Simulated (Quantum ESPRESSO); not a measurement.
# CaO (rock salt type): gap and tunnelling decay against the lattice constant, part 2 of 4

How does squeezing or stretching CaO (rock salt type) change its quality as a tunnel barrier?

Quantum ESPRESSO 7.5; plane-wave DFT, PBE, GBRV ultrasoft pseudopotentials.

So far: The starting structure; Ground state, a = 4.55 Å.

### Step 3. Complex bands with pwcond.x, a = 4.55 Å

Level of this step: complex band structure by pwcond; plane-wave DFT, PBE, GBRV ultrasoft pseudopotentials (Quantum ESPRESSO).

ikind = 0 solves one period of the crystal for all kz, real and complex, at each energy and k across. ewind and epsproj trim the two-dimensional plane-wave basis; nz1 sets the subslabs.

File a0.cbs.in:

```
&inputcond
  outdir = './out'
  prefixl = 'a0.scf'
  band_file = 'a0.cbs'
  ikind = 0
  ewind = 4.0
  epsproj = 1e-05
  nz1 = 7
  energy0 = 6.0
  denergy = -0.15
/
3
  0.00000000 0.00000000 1.00000000
  0.50000000 0.00000000 1.00000000
  0.50000000 0.50000000 1.00000000
48
```

Command:

```console
$ OMP_NUM_THREADS=1 mpirun -n 4 pwcond.x -in a0.cbs.in > a0.cbs.out
```

Output:

```text
[banner, memory and clock lines left out]
Program PWCOND v.7.5 starts

          URL

     ./out/a0.scf.save/

     IMPORTANT: XC functional enforced from input :
     Exchange-correlation= PBE
                           (   1   4   3   4   0   0   0)
     Any further DFT definition will be discarded
     Please, verify this is what you really want

     Check: negative core charge=   -0.000003
     Reading collected, re-writing distributed wavefunctions

===== INPUT FILE containing the left lead =====

     GEOMETRY:

     lattice parameter (alat)  =       6.0799  a.u.
     the volume                =     317.8343 (a.u.)^3
     the cross section         =      36.9650 (a.u.)^2
     l of the unit cell        =       1.4142 (alat)
     number of atoms/cell      =            4
     number of atomic types    =            2

     crystal axes: (cart. coord. in units of alat)
               a(1) = (  1.0000  0.0000  0.0000 )
               a(2) = (  0.0000  1.0000  0.0000 )
               a(3) = (  0.0000  0.0000  1.4142 )

   Cartesian axes

     site n.     atom                  positions (alat units)
          1        Ca     tau(  1)=(  0.0000  0.0000  1.4142  )
          2        O      tau(  2)=(  0.5000  0.5000  1.4142  )
          3        Ca     tau(  3)=(  0.5000  0.5000  0.7071  )
          4        O      tau(  4)=(  0.0000  0.0000  0.7071  )

     nr1s                      =           25
     nr2s                      =           25
     nr3s                      =           36
     nr1sx                     =           25
     nr2sx                     =           25
     nr3sx                     =           36
     nr1                       =           27
     nr2                       =           27
     nr3                       =           40
     nr1x                      =           27
     nr2x                      =           27
     nr3x                      =           40

 _______________________________
  Radii of nonlocal spheres:

     type       ibeta     ang. mom.          radius (alat units)
       Ca         1         0                    0.3309
       Ca         2         0                    0.3309
       Ca         3         1                    0.3309
       Ca         4         1                    0.3309
       Ca         5         2                    0.3309
       Ca         6         2                    0.3309
       O          1         0                    0.2061
       O          2         0                    0.2061
       O          3         1                    0.2061
       O          4         1                    0.2061
       O          5         2                    0.2061
----- General information -----

----- Complex band structure calculation -----

     nrx                       =           25
     nry                       =           25
     nz1                       =            7

     energy0               =         6.0E+00
     denergy               =        -1.5E-01
     nenergy               =         48
     ecut2d                =         4.0E+01
     ewind                 =         4.0E+00
     epsproj               =         1.0E-05

     number of k_|| points=    3
                       cryst. coord.
        k(    1) = (   0.0000000   0.0000000), wk =   0.3333333
        k(    2) = (   0.5000000   0.0000000), wk =   0.3333333
        k(    3) = (   0.5000000   0.5000000), wk =   0.3333333
----- Information about left lead -----

     nocros                   =           31
     noins                    =           31
     norb                     =           93
     norbf                    =           93
     nrz                      =           36

      iorb      type   ibeta   ang. mom.   m       position (alat)
        1        1       1        0        1   taunew(   1)=(  0.0000  0.0000  0.0000)
        2        1       2        0        1   taunew(   2)=(  0.0000  0.0000  0.0000)
        3        1       3        1        1   taunew(   3)=(  0.0000  0.0000  0.0000)
        4        1       3        1        2   taunew(   4)=(  0.0000  0.0000  0.0000)
        5        1       3        1        3   taunew(   5)=(  0.0000  0.0000  0.0000)
        6        1       4        1        1   taunew(   6)=(  0.0000  0.0000  0.0000)
        7        1       4        1        2   taunew(   7)=(  0.0000  0.0000  0.0000)
        8        1       4        1        3   taunew(   8)=(  0.0000  0.0000  0.0000)
        9        1       5        2        1   taunew(   9)=(  0.0000  0.0000  0.0000)
       10        1       5        2        2   taunew(  10)=(  0.0000  0.0000  0.0000)
       11        1       5        2        3   taunew(  11)=(  0.0000  0.0000  0.0000)
       12        1       5        2        4   taunew(  12)=(  0.0000  0.0000  0.0000)
       13        1       5        2        5   taunew(  13)=(  0.0000  0.0000  0.0000)
       14        1       6        2        1   taunew(  14)=(  0.0000  0.0000  0.0000)
       15        1       6        2        2   taunew(  15)=(  0.0000  0.0000  0.0000)
       16        1       6        2        3   taunew(  16)=(  0.0000  0.0000  0.0000)
       17        1       6        2        4   taunew(  17)=(  0.0000  0.0000  0.0000)
       18        1       6        2        5   taunew(  18)=(  0.0000  0.0000  0.0000)
       19        2       1        0        1   taunew(  19)=(  0.5000  0.5000  0.0000)
       20        2       2        0        1   taunew(  20)=(  0.5000  0.5000  0.0000)
       21        2       3        1        1   taunew(  21)=(  0.5000  0.5000  0.0000)
       22        2       3        1        2   taunew(  22)=(  0.5000  0.5000  0.0000)
       23        2       3        1        3   taunew(  23)=(  0.5000  0.5000  0.0000)
       24        2       4        1        1   taunew(  24)=(  0.5000  0.5000  0.0000)
       25        2       4        1        2   taunew(  25)=(  0.5000  0.5000  0.0000)
       26        2       4        1        3   taunew(  26)=(  0.5000  0.5000  0.0000)
       27        2       5        2        1   taunew(  27)=(  0.5000  0.5000  0.0000)
       28        2       5        2        2   taunew(  28)=(  0.5000  0.5000  0.0000)
       29        2       5        2        3   taunew(  29)=(  0.5000  0.5000  0.0000)
       30        2       5        2        4   taunew(  30)=(  0.5000  0.5000  0.0000)
       31        2       5        2        5   taunew(  31)=(  0.5000  0.5000  0.0000)
       32        1       1        0        1   taunew(  32)=(  0.5000  0.5000  0.7071)
       33        1       2        0        1   taunew(  33)=(  0.5000  0.5000  0.7071)
       34        1       3        1        1   taunew(  34)=(  0.5000  0.5000  0.7071)
       35        1       3        1        2   taunew(  35)=(  0.5000  0.5000  0.7071)
       36        1       3        1        3   taunew(  36)=(  0.5000  0.5000  0.7071)
       37        1       4        1        1   taunew(  37)=(  0.5000  0.5000  0.7071)
       38        1       4        1        2   taunew(  38)=(  0.5000  0.5000  0.7071)
       39        1       4        1        3   taunew(  39)=(  0.5000  0.5000  0.7071)
       40        1       5        2        1   taunew(  40)=(  0.5000  0.5000  0.7071)
       41        1       5        2        2   taunew(  41)=(  0.5000  0.5000  0.7071)
       42        1       5        2        3   taunew(  42)=(  0.5000  0.5000  0.7071)
       43        1       5        2        4   taunew(  43)=(  0.5000  0.5000  0.7071)
       44        1       5        2        5   taunew(  44)=(  0.5000  0.5000  0.7071)
       45        1       6        2        1   taunew(  45)=(  0.5000  0.5000  0.7071)
       46        1       6        2        2   taunew(  46)=(  0.5000  0.5000  0.7071)
       47        1       6        2        3   taunew(  47)=(  0.5000  0.5000  0.7071)
       48        1       6        2        4   taunew(  48)=(  0.5000  0.5000  0.7071)
       49        1       6        2        5   taunew(  49)=(  0.5000  0.5000  0.7071)
       50        2       1        0        1   taunew(  50)=(  0.0000  0.0000  0.7071)
       51        2       2        0        1   taunew(  51)=(  0.0000  0.0000  0.7071)
       52        2       3        1        1   taunew(  52)=(  0.0000  0.0000  0.7071)
       53        2       3        1        2   taunew(  53)=(  0.0000  0.0000  0.7071)
       54        2       3        1        3   taunew(  54)=(  0.0000  0.0000  0.7071)
       55        2       4        1        1   taunew(  55)=(  0.0000  0.0000  0.7071)
       56        2       4        1        2   taunew(  56)=(  0.0000  0.0000  0.7071)
       57        2       4        1        3   taunew(  57)=(  0.0000  0.0000  0.7071)
       58        2       5        2        1   taunew(  58)=(  0.0000  0.0000  0.7071)
       59        2       5        2        2   taunew(  59)=(  0.0000  0.0000  0.7071)
       60        2       5        2        3   taunew(  60)=(  0.0000  0.0000  0.7071)
       61        2       5        2        4   taunew(  61)=(  0.0000  0.0000  0.7071)
       62        2       5        2        5   taunew(  62)=(  0.0000  0.0000  0.7071)
       63        1       1        0        1   taunew(  63)=(  0.0000  0.0000  1.4142)
       64        1       2        0        1   taunew(  64)=(  0.0000  0.0000  1.4142)
       65        1       3        1        1   taunew(  65)=(  0.0000  0.0000  1.4142)
       66        1       3        1        2   taunew(  66)=(  0.0000  0.0000  1.4142)
       67        1       3        1        3   taunew(  67)=(  0.0000  0.0000  1.4142)
       68        1       4        1        1   taunew(  68)=(  0.0000  0.0000  1.4142)
       69        1       4        1        2   taunew(  69)=(  0.0000  0.0000  1.4142)
       70        1       4        1        3   taunew(  70)=(  0.0000  0.0000  1.4142)
       71        1       5        2        1   taunew(  71)=(  0.0000  0.0000  1.4142)
       72        1       5        2        2   taunew(  72)=(  0.0000  0.0000  1.4142)
       73        1       5        2        3   taunew(  73)=(  0.0000  0.0000  1.4142)
       74        1       5        2        4   taunew(  74)=(  0.0000  0.0000  1.4142)
       75        1       5        2        5   taunew(  75)=(  0.0000  0.0000  1.4142)
       76        1       6        2        1   taunew(  76)=(  0.0000  0.0000  1.4142)
       77        1       6        2        2   taunew(  77)=(  0.0000  0.0000  1.4142)
       78        1       6        2        3   taunew(  78)=(  0.0000  0.0000  1.4142)
       79        1       6        2        4   taunew(  79)=(  0.0000  0.0000  1.4142)
       80        1       6        2        5   taunew(  80)=(  0.0000  0.0000  1.4142)
       81        2       1        0        1   taunew(  81)=(  0.5000  0.5000  1.4142)
       82        2       2        0        1   taunew(  82)=(  0.5000  0.5000  1.4142)
       83        2       3        1        1   taunew(  83)=(  0.5000  0.5000  1.4142)
       84        2       3        1        2   taunew(  84)=(  0.5000  0.5000  1.4142)
       85        2       3        1        3   taunew(  85)=(  0.5000  0.5000  1.4142)
       86        2       4        1        1   taunew(  86)=(  0.5000  0.5000  1.4142)
       87        2       4        1        2   taunew(  87)=(  0.5000  0.5000  1.4142)
       88        2       4        1        3   taunew(  88)=(  0.5000  0.5000  1.4142)
       89        2       5        2        1   taunew(  89)=(  0.5000  0.5000  1.4142)
       90        2       5        2        2   taunew(  90)=(  0.5000  0.5000  1.4142)
       91        2       5        2        3   taunew(  91)=(  0.5000  0.5000  1.4142)
       92        2       5        2        4   taunew(  92)=(  0.5000  0.5000  1.4142)
       93        2       5        2        5   taunew(  93)=(  0.5000  0.5000  1.4142)
 ngper, shell number =          121          20
 ngper, n2d =          121          76
---  E-Ef =    6.0000000  k =    0.0000000   0.0000000
---  ie =          1  ik =          1
 Nchannels of the left tip =            1
 Right moving states:
   k1(2pi/a)   k2(2pi/a)   E-Ef (eV)
  -0.2435580   0.0000000   6.0000000
 Left moving states:
   k1(2pi/a)   k2(2pi/a)   E-Ef (eV)
   0.2435580  -0.0000000   6.0000000

---  E-Ef =    5.8500000  k =    0.0000000   0.0000000
---  ie =          2  ik =          1
 Nchannels of the left tip =            1
 Right moving states:
   k1(2pi/a)   k2(2pi/a)   E-Ef (eV)
  -0.2769791   0.0000000   5.8500000
 Left moving states:
   k1(2pi/a)   k2(2pi/a)   E-Ef (eV)
   0.2769791  -0.0000000   5.8500000
[... further energies and points left out ...]
---  E-Ef =   -0.9000000  k =    0.5000000   0.5000000
---  ie =         47  ik =          3
 Nchannels of the left tip =            4
 Right moving states:
   k1(2pi/a)   k2(2pi/a)   E-Ef (eV)
  -0.2332649   0.0000000  -0.9000000
  -0.2333231  -0.0000000  -0.9000000
  -0.4078395   0.0000000  -0.9000000
  -0.4078395   0.0000000  -0.9000000
 Left moving states:
   k1(2pi/a)   k2(2pi/a)   E-Ef (eV)
   0.2332649   0.0000000  -0.9000000
   0.2333231  -0.0000000  -0.9000000
   0.4078396  -0.0000000  -0.9000000
   0.4078396  -0.0000000  -0.9000000

---  E-Ef =   -1.0500000  k =    0.5000000   0.5000000
---  ie =         48  ik =          3
 Nchannels of the left tip =            4
 Right moving states:
   k1(2pi/a)   k2(2pi/a)   E-Ef (eV)
  -0.2718285   0.0000000  -1.0500000
  -0.2718883  -0.0000000  -1.0500000
   0.4548521   0.0000000  -1.0500000
   0.4548521   0.0000000  -1.0500000
 Left moving states:
   k1(2pi/a)   k2(2pi/a)   E-Ef (eV)
   0.2718285   0.0000000  -1.0500000
   0.2718884  -0.0000000  -1.0500000
  -0.4548520  -0.0000000  -1.0500000
  -0.4548520  -0.0000000  -1.0500000

Note: The following floating-point exceptions are signalling: IEEE_UNDERFLOW_FLAG
Note: The following floating-point exceptions are signalling: IEEE_UNDERFLOW_FLAG
Note: The following floating-point exceptions are signalling: IEEE_UNDERFLOW_FLAG
Note: The following floating-point exceptions are signalling: IEEE_UNDERFLOW_FLAG
```

Wall time 40 s (4 MPI ranks of Arm Neoverse V1, shared host); peak memory 0.21 GiB; 2.7 min of CPU time.

Read from the output:

```
peak of the smallest κ at the zone centre : 0.338 Å⁻¹
energy of the peak at the zone centre     : 3.15 eV
peak of the smallest κ at (1/2, 1/2)      : 0.374 Å⁻¹
```

K across = (0, 0) in the cell's reciprocal vectors; values within 0.0025 1/Å of each other count once, columns are sorted by size at each energy, a dash where no further value was kept. Im kz of the slowest decaying states against energy, zero at the highest filled level of the SCF mesh:

```tsv
energy (eV)	decay 1 (Å⁻¹)	decay 2 (Å⁻¹)	decay 3 (Å⁻¹)
-1.05	0.14	0.755	1.21
-0.60	0.302	0.549	1.16
-0.15	0.383	0.541	1.09
0.00	0.015	0.403	0.655
0.15	0.112	0.3	0.421
0.60	0.209	0.464	0.493
1.05	0.26	0.497	0.565
1.50	0.293	0.523	0.599
1.80	0.309	0.537	0.61
2.25	0.325	0.554	0.615
2.70	0.334	0.543	0.567
3.15	0.338	0.375	0.577
3.45	0.188	0.337	0.582
3.90	0.331	0.557	0.587
4.35	0.319	0.523	0.59
4.80	0.299	0.481	0.59
5.10	0.279	0.447	0.589
5.55	0.236	0.384	0.585
6.00	0.152	0.299	0.579
```

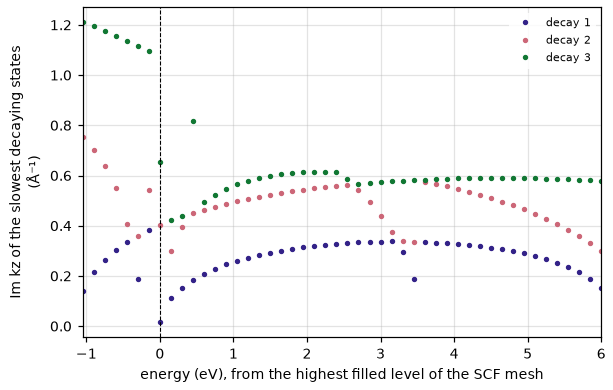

Im kz of the slowest decaying states, plotted against energy.

K across = (1/2, 0) in the cell's reciprocal vectors; values within 0.0025 1/Å of each other count once, columns are sorted by size at each energy, a dash where no further value was kept. Im kz of the slowest decaying states against energy, zero at the highest filled level of the SCF mesh:

```tsv
energy (eV)	decay 1 (Å⁻¹)	decay 2 (Å⁻¹)	decay 3 (Å⁻¹)
-1.050	0.543	0.6	2
-0.450	0.273	0.66	0.702
0.000	0.359	0.685	0.757
0.450	0.412	0.697	0.79
1.050	0.46	0.701	0.814
1.500	0.486	0.695	0.823
1.950	0.507	0.683	0.826
2.550	0.532	0.656	0.822
3.000	0.553	0.623	0.813
3.450	0.578	0.801	1.61
4.050	0.558	0.78	1.55
4.500	0.538	0.759	1.50
4.950	0.514	0.735	1.44
5.550	0.471	0.695	1.36
6.000	0.428	0.66	1.29
```

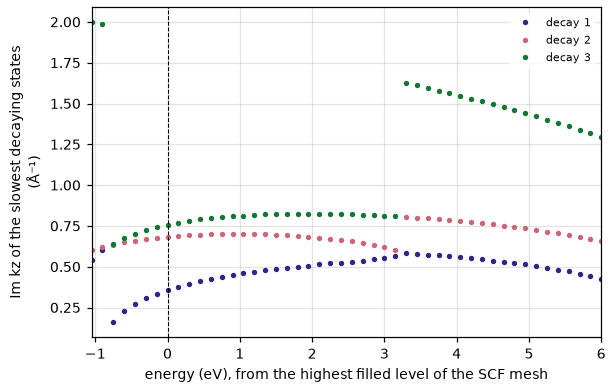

Im kz of the slowest decaying states against energy.

K across = (1/2, 1/2) in the cell's reciprocal vectors; values within 0.0025 1/Å of each other count once, columns are sorted by size at each energy, a dash where no further value was kept. Im kz of the slowest decaying states against energy, zero at the highest filled level of the SCF mesh:

```tsv
energy (eV)	decay 1 (Å⁻¹)	decay 2 (Å⁻¹)	decay 3 (Å⁻¹)
-1.050	0.583	2.08	2.44
-0.450	0.89	2.04	2.41
0.000	0.199	0.255	0.977
0.450	0.293	0.34	1.03
1.050	0.364	0.373	1.08
1.500	0.369	0.399	1.11
1.950	0.348	0.425	1.13
2.550	0.294	0.45	1.15
3.000	0.227	0.462	1.16
3.450	0.1	0.471	1.16
4.050	0.476	1.16	1.64
4.500	0.477	1.16	1.59
4.950	0.474	1.16	1.53
5.550	0.466	1.15	1.46
6.000	0.456	1.15	1.40
```

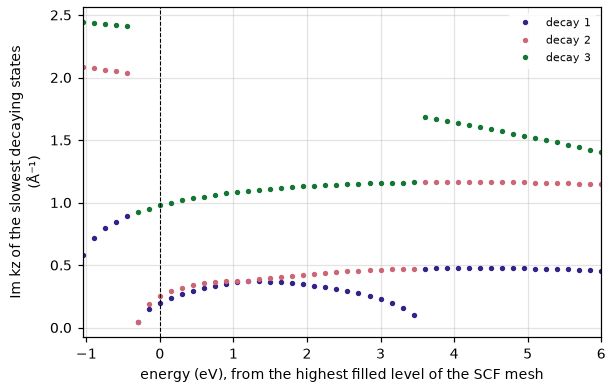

Im kz of the slowest decaying states against energy.

### Step 4. SCF with pw.x, a = 4.622 Å

File a1.scf.in:

```
&control
  prefix = 'a1.scf'
  outdir = './out'
  pseudo_dir = './pseudo'
  calculation = 'scf'
  tprnfor = .true.
/
&system
  ibrav = 0
  nat = 4
  ntyp = 2
  ecutwfc = 40
  ecutrho = 200
  occupations = 'fixed'
  nbnd = 20
/
&electrons
  conv_thr = 1e-09
  mixing_beta = 0.6
  electron_maxstep = 120
/
ATOMIC_SPECIES
  Ca  40.0780  ca_pbe_v1.uspp.F.UPF
  O   15.9990  o_pbe_v1.2.uspp.F.UPF
CELL_PARAMETERS angstrom
  3.26824754264422 0.00000000000000 0.00000000000000
  0.00000000000000 3.26824754264422 0.00000000000000
  0.00000000000000 0.00000000000000 4.62200000000000
ATOMIC_POSITIONS crystal
  Ca  0.000000000000 0.000000000000 0.000000000000
  O   0.500000000000 0.500000000000 0.000000000000
  Ca  0.500000000000 0.500000000000 0.500000000000
  O   0.000000000000 0.000000000000 0.500000000000
K_POINTS automatic
  8 8 6 0 0 0
```

Command:

```console
$ OMP_NUM_THREADS=1 mpirun -n 4 pw.x -nk 4 -in a1.scf.in > a1.scf.out
```

Output:

```text
[banner, memory and clock lines left out]
Program PWSCF v.7.5 starts
[...]
Message from routine setup:
[...]
number of electrons       =        32.00
     number of Kohn-Sham states=           20
     kinetic-energy cutoff     =      40.0000  Ry
     charge density cutoff     =     200.0000  Ry
[...]
number of k points=    60
[...]
Dense  grid:    15815 G-vectors     FFT dimensions: (  27,  27,  40)
[...]
Starting wfcs are   28 randomized atomic wfcs
[...]
estimated scf accuracy    <       0.96604413 Ry
[...]
estimated scf accuracy    <       1.25058617 Ry
[...]
estimated scf accuracy    <       0.00789780 Ry
[...]
estimated scf accuracy    <       0.00963181 Ry
[...]
estimated scf accuracy    <       0.00008161 Ry
[...]
estimated scf accuracy    <       0.00046084 Ry
[...]
estimated scf accuracy    <       0.00009831 Ry
[...]
estimated scf accuracy    <       0.00000237 Ry
[...]
estimated scf accuracy    <       0.00000169 Ry
[...]
highest occupied, lowest unoccupied level (ev):     9.1735   12.7710
!    total energy              =    -215.00043062 Ry
     estimated scf accuracy    <          9.4E-10 Ry
[...]
one-electron contribution =     -42.16286483 Ry
     hartree contribution      =      38.95409819 Ry
     xc contribution           =     -39.06849979 Ry
     ewald contribution        =    -172.72316420 Ry
     convergence has been achieved in  10 iterations
[...]
Total force =     0.000000     Total SCF correction =     0.000000
[...]
```

The job ended after 7.4 s (4 MPI ranks; peak memory 0.27 GiB).

Read from the output:

| Property | Result |
| --- | --- |
| free energy | -2925.2299 eV |
| valence top, on the run's zero | 9.173 eV |
| conduction bottom, on the run's zero | 12.77 eV |
| gap by band count | 3.598 eV |

### Step 5. Complex band structure, a = 4.622 Å

a1.cbs.in is the input of step 3 with these lines changed:

```diff
@@ -2,4 +2,4 @@
   outdir = './out'
-  prefixl = 'a0.scf'
-  band_file = 'a0.cbs'
+  prefixl = 'a1.scf'
+  band_file = 'a1.cbs'
   ikind = 0
```

Command:

```console
$ OMP_NUM_THREADS=1 mpirun -n 4 pwcond.x -in a1.cbs.in > a1.cbs.out
```

Output:

```text
[banner, memory and clock lines left out]
Program PWCOND v.7.5 starts
[citation notice left out]

[...]
./out/a1.scf.save/

     IMPORTANT: XC functional enforced from input :
     Exchange-correlation= PBE
                           (   1   4   3   4   0   0   0)
     Any further DFT definition will be discarded
     Please, verify this is what you really want

     Check: negative core charge=   -0.000003
     Reading collected, re-writing distributed wavefunctions

===== INPUT FILE containing the left lead =====

     GEOMETRY:

[...]
0.2413411   0.0000000  -0.9000000
   0.3961505   0.0000000  -0.9000000
   0.3961505   0.0000000  -0.9000000

---  E-Ef =   -1.0500000  k =    0.5000000   0.5000000
---  ie =         48  ik =          3
 Nchannels of the left tip =            4
 Right moving states:
   k1(2pi/a)   k2(2pi/a)   E-Ef (eV)
  -0.2839330   0.0000000  -1.0500000
  -0.2841017  -0.0000000  -1.0500000
   0.4849940   0.0000000  -1.0500000
   0.4849940   0.0000000  -1.0500000
 Left moving states:
   k1(2pi/a)   k2(2pi/a)   E-Ef (eV)
   0.2839330   0.0000000  -1.0500000
   0.2841018  -0.0000000  -1.0500000
  -0.4849939  -0.0000000  -1.0500000
  -0.4849939  -0.0000000  -1.0500000

[...]
```

Wall time 40 s (4 MPI ranks); peak memory 0.21 GiB; 2.7 min of CPU time.

This step gave:

| Quantity | Value |
| --- | --- |
| peak of the smallest κ at the zone centre | 0.33 Å⁻¹ |
| energy of the peak at the zone centre | 2.85 eV |
| peak of the smallest κ at (1/2, 1/2) | 0.383 Å⁻¹ |

(Continued in part 3 of 4.)

[Logs are printed without paths, hosts, clocks, repeated set-up lines and the standing remarks that a program may print on its own settings, such as how far it seeks lower states.]

[Hosts, paths, dates, database ids (printed as entryN), source tags and the programs' standing remarks are cut or masked in the printed files.]

[Maps of the electrostatic potential energy from the unnamed code leave out the sawtooth potential of an applied field or a dipole correction, so their vacuum need not be flat; planar profiles and work functions include it.]
